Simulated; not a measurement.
# A low-energy model for TiBr2 (1T sheet): bands, U and J, part 2 of 2

Aim: U, U′ and J for the Ti d shell of TiBr2 (1T sheet).

Non-magnetic LDA, then constrained RPA, plane waves, PAW.

So far. Step 3 (Constrained RPA: Ti d, bands v1 to c4, 6×6×1 mesh …): On the Ti d shell, screening brings the on-site interaction from 13.7 eV down to U = 4.43 eV.

## Step 4: Constrained RPA: Ti d + anion p, bands v7 to c4, 6×6×1 mesh, medium accuracy

Level of this step: constrained RPA on LDA, plane waves, PAW.

The input, input.yaml:

```yaml
crystal:
  lattice:
    - [2.38385328, 0.0, -2.38385328]
    - [-2.38385328, 2.38385328, 0.0]
    - [17.33064614, 17.33064614, 17.33064614]
  atoms:
    - { symbol: Ti, position: [0.0, 0.0, 0.3182933598] }
    - { symbol: Br, position: [0.3333333333, 0.6666666667, 0.373991355] }
    - { symbol: Br, position: [0.6666666667, 0.3333333333, 0.2625953646] }
  periodic: [true, true, false]
kpoints:
  mp_grid: { grid: [12, 12, 1] }
hamiltonian:
  xc: lda
scf:
  occupations: { method: gaussian, width: 0.08 }
  n_extra_bands: 19
  max_iter: 150
  lower_state_search: "off"
output:
  crpa:
    kmesh: [6, 6, 1]
    target_bands: [v7, c4]
    projections: [{ species: Ti, l: d, shell: 3 }, { species: Br, l: p, shell: 4 }]
  local_orbitals:
    kmesh: [12, 12, 1]
    orbitals: [{ species: Ti, l: d, shell: 3 }, { species: Br, l: p, shell: 4 }]
    window: { bands: [v7, c4] }
    seedname: lo
```

Started as:

```sh
> dft run input.yaml --threads 8 --pin off --max-ram 14745MiB --backend cpu --events-out ev --progress --plain --runs-dir out
```

Numbers of over 12 decimals in the logs are rounded to 6 here.

The program printed:

```text
[...]
Crystal: 3 atoms, lattice volume = 295.458 Å³
Basis set: ecut = 420 eV, 5825 PW (Γ)
Bands: 32, of which v1, the nominal top of the filled ones, is band 13 counted from 1 (12 counted from 0)
Symmetry: 12 space group operations
[...]
k-points: 19 of 144
[...]
SCF iter   1: F=—  HF=-7841.312062 eV  |F-HF|=—  |Δ(HF+E_count)|=         —  Δρ=2.50e-3  dr2=1.06e-2  ethr=1.77e-3  ⟨swp⟩=12.0  Hψ=5219  notcnv=0  defer=114
[...]
SCF iter   7: F=-7841.312047 eV  HF=-7841.312047 eV  |F-HF|=5.43e-8  |Δ(HF+E_count)|=   4.08e-7  Δρ=2.41e-6  dr2=2.28e-8  ethr=3.85e-10  ⟨swp⟩=18.5  Hψ=5012  notcnv=0
SCF 1 converged in 7 iterations: F = -7841.312047 eV  dr2 = 2.28e-8
[...]
cRPA screening: q 1/36
cRPA screening: q 2/36
cRPA screening: q 6/36 (q-point 3)
cRPA screening: q 10/36 (q-point 4)
cRPA screening: q 12/36 (q-point 8)
cRPA screening: q 14/36 (q-point 9)
cRPA screening: q 18/36 (q-point 10)
cRPA screening: q 22/36 (q-point 11)
cRPA screening: q 26/36 (q-point 12)
cRPA screening: q 28/36 (q-point 15)
cRPA screening: q 30/36 (q-point 16)
cRPA screening: q 34/36 (q-point 17)
cRPA screening: q 36/36 (q-point 22)
SCF converged after 7 iterations
Free energy (F): -7841.312047 eV
[...]
Internal energy: -7841.300320 eV  (E = F + TS)
E sigma→0 (E₀):  -7841.306184 eV
Entropy (-TS):   -0.011728 eV (-3.909 meV/atom)
Fermi energy:    -3.912734 eV
[...]
--- Band table (eV; the first three rows and the last of 19) ---
  k-point 0: bands = [... 9 lower, -7.7787, -6.4985, -6.4985, -4.4371, -3.8930, -3.8930, -2.2961, -2.2961, ... 15 higher]
  k-point 1: bands = [... 9 lower, -7.7990, -7.0377, -6.6486, -4.3745, -3.8831, -3.7667, -2.4911, -2.2964, ... 15 higher]
  k-point 2: bands = [... 9 lower, -8.1094, -7.8690, -6.9794, -4.4178, -3.7824, -3.4941, -2.6655, -2.2673, ... 15 higher]
  k-point 18: bands = [... 9 lower, -9.5757, -9.0167, -9.0167, -3.4504, -3.4504, -2.9419, -1.9657, -1.9657, ... 15 higher]
  the weakly bound empty levels are not read free of the cell's end (no_gap_told)
[...]
χ-basis size per q: N_G = 1049..1083
[...]
Each shell's averages of U are screened by what lies outside the whole window alone: parameters of one model of all the shells.
[...]
screened: U = 7.5603 eV, U' = 6.6916 eV, J = 0.4208 eV
      screened, to within: U = 2.7e-2 eV, U' = 2.7e-2 eV, J = 5.9e-4 eV
      bare: V = 15.6911 eV, V' = 14.5967 eV, J = 0.5237 eV
    Site 1, 4P, 3 of 3 p orbitals (Wannier functions 6, 7, 8; wannier90's mr 1, 2, 3):
      screened: U = 6.5398 eV, U' = 5.5963 eV, J = 0.4593 eV
      screened, to within: U = 1.6e-2 eV, U' = 1.6e-2 eV, J = 6.8e-4 eV
      bare: V = 12.3114 eV, V' = 10.9049 eV, J = 0.6852 eV
    Site 2, 4P, 3 of 3 p orbitals (Wannier functions 9, 10, 11; wannier90's mr 1, 2, 3):
      screened: U = 6.5398 eV, U' = 5.5963 eV, J = 0.4593 eV
      screened, to within: U = 1.6e-2 eV, U' = 1.6e-2 eV, J = 6.8e-4 eV
      bare: V = 12.3114 eV, V' = 10.9049 eV, J = 0.6852 eV
[...]
```

Elapsed: 2.5 min, on 8 threads of Arm Neoverse V2, shared host; peak memory 3.1 GiB.

This step gave:

```yaml
u: 7.560 eV
u_prime_inter_orbital: 6.692 eV
j: 0.4208 eV
bare_v: 15.69 eV
bare_j: 0.5237 eV
stated_bound_on_u: 0.02691 eV
u_over_bare_v: 0.4818
electrons_in_the_window: 14.00
head_of_the_constrained_inverse_dielectric_matrix: 0.7996
least_eigenvalue_of_the_projection_s_overlap: 0.7168
target_functions: 11
bands_in_the_sums: 34
r_m_s_miss_of_the_model_bands: 2.88e-4 eV
width_of_the_target_bands: 10.03 eV
weight_of_the_projected_orbitals_in_the_window: 0.9524
```

On the Ti d shell, screening brings the on-site interaction from 15.7 eV down to U = 7.56 eV.

Kanamori averages over each shell's functions. Crpa shells, by row:

```
site  element  shell  orbitals  U (eV)  U' (eV)  J (eV)  bare V (eV)  bare V' (eV)  bare J (eV)  bound on U (eV)
   1       Ti     3D         5    7.56    6.692  0.4208        15.69          14.6       0.5237          0.02691
   2       Br     4P         3    6.54    5.596  0.4593        12.31          10.9       0.6852          0.01558
   3       Br     4P         3    6.54    5.596  0.4593        12.31          10.9       0.6852          0.01558
```

Projected local orbitals of the target window. Electronic bands along the path, in eV, zero at the Fermi level; # counts the bands kept:

```
point     #4     #5     #6     #7    #8    #9   #10   #11
    Γ  -3.87  -2.59  -2.59  -0.52  0.02  0.02  1.62  1.62
    M  -4.94  -4.48  -3.79  -1.32  1.28  1.46  1.92  2.46
    K  -5.66  -5.10  -5.10   0.46  0.46  0.97  1.95  1.95
    Γ  -3.87  -2.59  -2.59  -0.52  0.02  0.02  1.62  1.62
```

The same for Kohn-Sham, solved directly:

```
point     #4     #5     #6     #7    #8    #9   #10   #11
    Γ  -3.87  -2.59  -2.59  -0.52  0.02  0.02  1.62  1.62
    M  -4.94  -4.48  -3.79  -1.32  1.28  1.46  1.92  2.46
    K  -5.66  -5.10  -5.10   0.46  0.46  0.97  1.95  1.95
    Γ  -3.87  -2.59  -2.59  -0.52  0.02  0.02  1.62  1.62
```

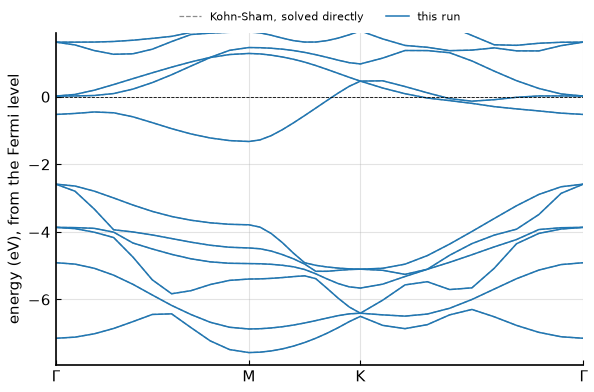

Electronic bands along the path; dashed: Kohn-Sham, solved directly.

Onsite levels, by row:

```
   orbital  level less Fermi level (eV)
   Ti1 dz2                        0.441
   Ti1 dxz                      -0.1865
   Ti1 dyz                      -0.1865
Ti1 dx2-y2                        0.441
   Ti1 dxy                      -0.1865
    Br2 pz                       -4.573
    Br2 px                       -4.573
    Br2 py                       -4.573
    Br3 pz                       -4.573
    Br3 px                       -4.573
    Br3 py                       -4.573
```

Largest distinct elements between sites. Hoppings, by row:

```
      from       to     cell  distance (Å)   t (eV)
    Br2 pz  Ti1 dz2    1 1 0         2.566    1.524
Ti1 dx2-y2   Br3 py  -1 -1 0         2.566     1.32
    Br3 py  Ti1 dxy    1 0 0         2.566   0.8379
   Ti1 dz2   Br2 px   0 -1 0         2.566   -0.762
    Br3 px   Br3 pz    1 0 0         3.371  -0.5397
   Ti1 dyz  Ti1 dyz    1 1 0         3.371  -0.4895
    Br3 px   Br3 py    0 1 0         3.371  -0.3618
    Br2 py   Br2 py  -1 -1 0         3.371   0.2835
    Br3 pz   Br2 py    0 0 0         3.869   0.2751
    Br2 py   Br3 py   -1 0 0         3.869   0.2122
   Ti1 dz2  Ti1 dxy   0 -1 0         3.371  -0.1772
   Ti1 dyz  Ti1 dxy   -1 0 0         3.371  -0.1742
```

## Step 5: The windows together

Times are wall times on 8 threads of Arm Neoverse V2, shared host, good to a factor of about two.

```
        target  bands  functions  width (eV)  bare V (eV)  U (eV)  U′ (eV)  J (eV)   U/V     time
          Ti d  v1–c4          5        3.79        13.68    4.43     3.73    0.34  0.32     53 s
Ti d + anion p  v7–c4         11       10.03        15.69    7.56     6.69    0.42  0.48  2.5 min
```

## Step 6: Outcome

```json
{"Ti d": "U 4.43 eV, U′ 3.73 eV, J 0.34 eV, bare V 13.7 eV", "Ti d + anion p": "U 7.56 eV, U′ 6.69 eV, J 0.42 eV, bare V 15.7 eV", "method": "constrained RPA on non-magnetic LDA, 6×6×1 mesh, static; search for lower states off"}
```

What this shows: For Ti d, screening cuts the on-site interaction from 13.68 eV to 4.43 eV (32 %), while J goes only from 0.44 eV to 0.34 eV: the monopole is screened far more than the multipoles. U − 2J differs from U′ by +0.03 eV, so the Kanamori relation holds well. U is 1.2 times the width of the target bands. With the window Ti d + anion p U becomes 7.56 eV and the bare V 15.69 eV, so U/V goes from 0.32 to 0.48. The parent state is non-magnetic and the interaction static (zero frequency); U depends on the window and the orbitals, so it belongs to this model alone. The bands cross the Fermi level under this constraint, which need not be the crystal's state: magnetic order, correlation or a lattice distortion may open a gap. A window that holds the anion p bands defines a model with explicit ligands; its U belongs to that model and is not the U of DFT+U.

[Paths, hosts, dates, memory and timing lines, banners, echoed tables and standing remarks are left out of the program output.]

[Logs are printed without paths, hosts, clocks, repeated set-up lines and the standing remarks that a program may print on its own settings, such as how far it seeks lower states.]

[Runs of the session that timed out or met a known fault of the program may be left out.]

[Hosts, paths, dates, database ids (printed as entryN), source tags and the programs' standing remarks are cut or masked in the printed files.]
